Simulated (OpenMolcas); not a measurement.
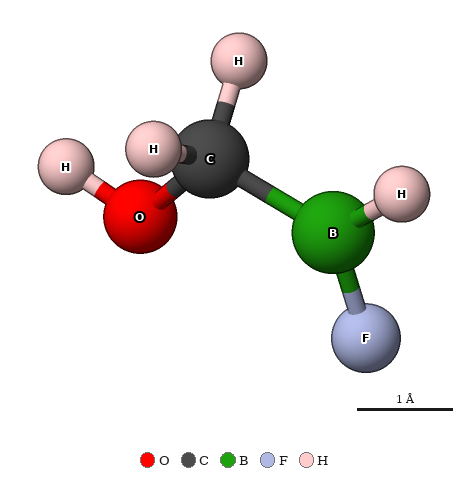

Fig. 1: The input geometry (ball-and-stick view, seen at a tilt). Bond lengths as drawn: B–C 1.56 Å, B–F 1.32 Å, B–H 1.20 Å, C–H 1.11 Å, C–O 1.41 Å and H–O 0.96 Å.

CH₄BFO: single-point calculation (part 1 of 3)

The run: single-point calculation of CH₄BFO, SMILES OCBF. Method and program: MC-PDFT (ftrevPBE)/ANO-RCC-VDZ, DKH2 (OpenMolcas 26.06).

The geometry comes from this level: PBE0-D4/def2-TZVP.

Input:
```
* CH4BFO MC-PDFT
&GATEWAY
Coord
8
angstrom
O       -1.240500       0.762600      -0.169300
C        0.117900       0.425000      -0.013600
B        0.368600      -1.112000       0.076000
F       -0.622900      -1.976700       0.007200
H       -1.319100       1.717500      -0.217300
H        0.563100       0.872000       0.893700
H        0.744200       0.799800      -0.843400
H        1.481000      -1.545400       0.210800
Basis
ANO-RCC-VDZ
Group
NoSym
RICD
&SEWARD
GridInput
Grid=UltraFine
End of Grid
&RASSCF
FileOrb
$CurrDir/step2.RasOrb
Spin
1
Nactel
6 0 0
Inactive
13
Ras2
6
OrbListing
NoCore
&MCPDFT
KSDFT
FT:revPBE
```

Launch command:
```bash
export MOLCAS_MEM=1860
pymolcas step12.inp > step12.log
```

Log:
```
--- Start Module: gateway ---

                                              &GATEWAY

                       available to each process: 1.9 GB of memory, 1 thread

++    Symmetry information:
      ---------------------

                    Character Table for C1

                             E
                    a        1  x, y, xy, Rz, z, xz, Ry, yz, Rx, I
--

++    Basis set information:
      ----------------------

      Basis set label: O.ANO-RCC...3S2P.

      Electronic valence basis set:
      ------------------
      Associated Effective Charge   8.000000 au
      Associated Actual Charge      8.000000 au
      Nuclear Model: Point charge

      Shell  nPrim  nBasis  Cartesian Spherical Contaminant
         s      14       3        X
         p       9       2        X

      Basis set label: C.ANO-RCC...3S2P.

      Electronic valence basis set:
      ------------------
      Associated Effective Charge   6.000000 au
      Associated Actual Charge      6.000000 au
      Nuclear Model: Point charge

      Shell  nPrim  nBasis  Cartesian Spherical Contaminant
         s      14       3        X
         p       9       2        X

      Basis set label: B.ANO-RCC...3S2P.

      Electronic valence basis set:
      ------------------
      Associated Effective Charge   5.000000 au
      Associated Actual Charge      5.000000 au
      Nuclear Model: Point charge

      Shell  nPrim  nBasis  Cartesian Spherical Contaminant
         s      14       3        X
         p       9       2        X

      Basis set label: F.ANO-RCC...3S2P.

      Electronic valence basis set:
      ------------------
      Associated Effective Charge   9.000000 au
      Associated Actual Charge      9.000000 au
      Nuclear Model: Point charge

      Shell  nPrim  nBasis  Cartesian Spherical Contaminant
         s      14       3        X
         p       9       2        X

      Basis set label: H.ANO-RCC...2S.

      Electronic valence basis set:
      ------------------
      Associated Effective Charge   1.000000 au
      Associated Actual Charge      1.000000 au
      Nuclear Model: Point charge

      Shell  nPrim  nBasis  Cartesian Spherical Contaminant
         s       8       2        X
--

++    Molecular structure info:
      -------------------------

                    ************************************************
                    **** Cartesian Coordinates / bohr, angstrom ****
                    ************************************************

     Center  Label                x              y              z                     x              y              z
        1      O1              -2.344205       1.441105      -0.319931             -1.240500       0.762600      -0.169300
        2      C2               0.222799       0.803134      -0.025700              0.117900       0.425000      -0.013600
        3      B3               0.696553      -2.101375       0.143619              0.368600      -1.112000       0.076000
        4      F4              -1.177110      -3.735422       0.013606             -0.622900      -1.976700       0.007200
        5      H5              -2.492738       3.245605      -0.410637             -1.319100       1.717500      -0.217300
        6      H6               1.064105       1.647841       1.688848              0.563100       0.872000       0.893700
        7      H7               1.406334       1.511403      -1.593795              0.744200       0.799800      -0.843400
        8      H8               2.798684      -2.920383       0.398354              1.481000      -1.545400       0.210800

                    ***************************************
                    *    InterNuclear Distances / bohr    *
                    ***************************************

               1 O1            2 C2            3 B3            4 F4            5 H5            6 H6
    1 O1       0.000000
    2 C2       2.661407        0.000000
    3 B3       4.691509        2.947759        0.000000
    4 F4       5.316934        4.749713        2.489503        0.000000
    5 H5       1.812873        3.672598        6.250518        7.116571        0.000000
    6 H6       3.961630        2.088302        4.071787        6.067042        4.428523        0.000000
    7 H7       3.961593        2.088378        4.071187        6.065236        4.428327        3.303253
    8 H8       6.781432        4.547481        2.270379        4.076673        8.165355        5.053990

               7 H7            8 H8
    7 H7       0.000000
    8 H8       5.054505        0.000000

                    *******************************************
                    *    InterNuclear Distances / angstrom    *
                    *******************************************

               1 O1            2 C2            3 B3            4 F4            5 H5            6 H6
    1 O1       0.000000
    2 C2       1.408356        0.000000
    3 B3       2.482640        1.559887        0.000000
    4 F4       2.813600        2.513440        1.317388        0.000000
    5 H5       0.959331        1.943455        3.307632        3.765927        0.000000
    6 H6       2.096404        1.105082        2.154697        3.210540        2.343474        0.000000
    7 H7       2.096385        1.105122        2.154379        3.209585        2.343370        1.748006
    8 H8       3.588579        2.406423        1.201433        2.157283        4.320920        2.674456

               7 H7            8 H8
    7 H7       0.000000
    8 H8       2.674729        0.000000

                    **************************************
                    *    Valence Bond Angles / degree    *
                    **************************************
                          Atom centers                 Phi
                      2 C2       1 O1       5 H5       108.85
                      1 O1       2 C2       3 B3       113.43
                      1 O1       2 C2       6 H6       112.48
                      1 O1       2 C2       7 H7       112.48
                      3 B3       2 C2       6 H6       106.66
                      3 B3       2 C2       7 H7       106.63
                      6 H6       2 C2       7 H7       104.54
                      2 C2       3 B3       4 F4       121.52
                      2 C2       3 B3       8 H8       120.71
                      4 F4       3 B3       8 H8       117.77

           ***************************************************************
           *              Valence Dihedral Angles / degree               *
           ***************************************************************
                    Atom centers                       Phi1     Phi2     Theta
           5 H5       1 O1       2 C2       6 H6        108.85   112.48    58.87
           5 H5       1 O1       2 C2       7 H7        108.85   112.48   -58.86
           3 B3       2 C2       1 O1       5 H5        113.43   108.85  -179.98
           1 O1       2 C2       3 B3       4 F4        113.43   121.52     0.05
           1 O1       2 C2       3 B3       8 H8        113.43   120.71  -179.95
           6 H6       2 C2       3 B3       8 H8        106.66   120.71   -55.58
           7 H7       2 C2       3 B3       8 H8        106.63   120.71    55.69
           4 F4       3 B3       2 C2       6 H6        121.52   106.66   124.43
           4 F4       3 B3       2 C2       7 H7        121.52   106.63  -124.30
--

            Nuclear Potential Energy            111.22661665 au

--- Stop Module: gateway /rc=_RC_ALL_IS_WELL_ ---

--- Start Module: seward ---

                                              &SEWARD

                       available to each process: 1.9 GB of memory, 1 thread

               SEWARD will generate:
                  Multipole Moment integrals up to order  2
                  Kinetic Energy integrals
                  Nuclear Attraction integrals (point charge)
                  One-Electron Hamiltonian integrals
                  Velocity integrals
                  Relativistic Douglas-Kroll-Hess integrals:
                    - Parametrization         : EXP
                    - DKH order of Hamiltonian: 2
                    - DKH order of Properties : 0
                         - multipole moment operators
                         - electric potential operators
                         - contact operators
                  Orbital angular momentum around ( -0.7531  -0.9334  -0.0565 )
                  Velocity quadrupole around ( -0.7531  -0.9334  -0.0565 )
                  Atomic mean-field integrals
                  RI decomposed two-electron repulsion integrals stored Cholesky style
                   - acCD auxiliary basis
                   - CD Threshold:   1.00E-04

                   Integrals are discarded if absolute value <: 1.00E-14
                   Integral cutoff threshold is set to       <: 1.00E-16

            Nuclear Potential Energy            111.22661665 au

      Basis set specifications :
      Symmetry species         a
      Basis functions           44

--- Stop Module: seward /rc=_RC_ALL_IS_WELL_ ---
--- Module seward spent 1 second ---

--- Start Module: rasscf ---

                                              &RASSCF

                       available to each process: 1.9 GB of memory, 1 thread

      Header of the ONEINT file:
      --------------------------

      OrdInt status: non-squared

      Cartesian coordinates in angstrom:
      -----------------------------------------------------
      No.  Label        X            Y            Z
      -----------------------------------------------------
       1   O1        -1.24050000   0.76260000  -0.16930000
       2   C2         0.11790000   0.42500000  -0.01360000
       3   B3         0.36860000  -1.11200000   0.07600000
       4   F4        -0.62290000  -1.97670000   0.00720000
       5   H5        -1.31910000   1.71750000  -0.21730000
       6   H6         0.56310000   0.87200000   0.89370000
       7   H7         0.74420000   0.79980000  -0.84340000
       8   H8         1.48100000  -1.54540000   0.21080000
      -----------------------------------------------------
      Nuclear repulsion energy =  111.22661665

++    Wave function specifications:
      -----------------------------

      Number of closed shell electrons          26
      Number of electrons in active shells       6
      Max number of holes in RAS1 space          0
      Max nr of electrons in RAS3 space          0
      Number of inactive orbitals               13
      Number of active orbitals                  6
      Number of secondary orbitals              25
      Spin quantum number                      0.0
      State symmetry                             1
--

++    Orbital specifications:
      -----------------------

      Symmetry species                           1
                                                 a
      Frozen orbitals                            0
      Inactive orbitals                         13
      Active orbitals                            6
      RAS1 orbitals                              0
      RAS2 orbitals                              6
      RAS3 orbitals                              0
      Secondary orbitals                        25
      Deleted orbitals                           0
      Number of basis functions                 44
--

++    CI expansion specifications:
      ----------------------------

      Number of CSFs                           175
      Number of spin combinations              210
      Number of determinants                   400
      Number of root(s) required                 1
      Root chosen for geometry opt.              1
      CI root used                               1

      highest root included in the CI            1
      max. size of the explicit Hamiltonian    175
--

++    Optimization specifications:
      ----------------------------

      RASSCF algorithm: LK RI/DF
      Maximum number of macro iterations       200
      Maximum number of SX iterations          100
      Threshold for RASSCF energy            1.000E-08
      Threshold for max MO rotation          1.000E-01
      Threshold for max BLB element          1.000E-04
      Level shift parameter                  5.000E-01
      Make Quasi-Newton update
--

      The MO-coefficients are taken from the file:
      step2.RasOrb
      Title: RASSCF average (pseudo-natural) orbitals

      Total molecular charge    0.00

      ************************************************************************************************************************
      *                                            Wave function control section                                             *
      ************************************************************************************************************************

                                         RASSCF iterations: Energy and convergence statistics
                                         ----------------------------------------------------

          iter iter root      energy       change     param      element    value   shift minimum  type update hh:mm:ss
 Nr of preliminary CI iterations:   1
        1   1    3    1  -239.42590504    0.00E+00  -4.44E-06   12  31 1  2.16E-06   0.00   0.00    SX    NO    0:00:00
        2   1    3    1  -239.42590504   -2.19E-11   2.99E-06   12  31 1 -6.70E-07   0.00   0.00    SX    NO    0:00:00
        3   1    3    1  -239.42590504   -5.80E-12  -1.98E-06   12  31 1  8.50E-07   0.00   0.00    SX    NO    0:00:00
        4   1    2    1  -239.42590504   -2.76E-12   1.33E-06   12  31 1 -3.95E-07   0.00   0.00    SX    NO    0:00:00
      Convergence after  4 iterations
        5   1    2    1  -239.42590504   -1.05E-12   1.33E-06   12  31 1  3.61E-07   0.00   0.00    SX    NO    0:00:00

      ************************************************************************************************************************
                                                      Wave function printout:
                       occupation of active orbitals, and spin coupling of open shells (u,d: Spin up or down)
      ************************************************************************************************************************

      Note: transformation to natural orbitals
      has been made, which may change the order of the CSFs.

      printout of CI-coefficients larger than  0.05 for root  1
      energy=    -239.425905
      conf/sym  111111     Coeff  Weight
             1  222000  -0.98329 0.96686
            11  220200   0.07184 0.00516
            26  u2du0d  -0.06718 0.00451
            31  202020   0.08782 0.00771

      Natural orbitals and occupation numbers for root  1
      sym 1:   1.981540   1.974133   1.977240   0.021217   0.026004   0.019867

      ************************************************************************************************************************
      *                                                    Final results                                                     *
      ************************************************************************************************************************

++    Final optimization conditions:
      ------------------------------

      Average CI energy                            -239.42590504
      RASSCF energy for state  1                   -239.42590504
      Super-CI energy                                -0.00000000
      RASSCF energy change                           -0.00000000
      Max change in MO coefficients              -1.358E-06
      Max non-diagonal density matrix element     1.333E-06
      Maximum BLB matrix element                  3.613E-07
      (orbital pair  12,  31 in symmetry   1)
      Norm of electronic gradient            6.633E-07
--

      Final state energy(ies):
      ------------------------

::    RASSCF root number  1 Total energy:   -239.42590504

++    Molecular orbitals:
      -------------------

      Pseudonatural active orbitals and approximate occupation numbers

      Molecular orbitals for symmetry species 1: a

      Orbital                 1         2         3         4         5         6         7         8         9        10
      Energy           -26.3055  -20.5807  -11.2646   -7.6887   -1.6271   -1.2806   -0.8281   -0.7399   -0.6862   -0.6684
      Occ. No.           2.0000    2.0000    2.0000    2.0000    2.0000    2.0000    2.0000    2.0000    2.0000    2.0000
```

Run time: the OpenMolcas run behind this (8 atoms in its input) took 6.9 s on one thread of Intel Xeon Platinum 8259CL (Skylake/Cascade Lake). The host was shared with other jobs, which can slow a run.
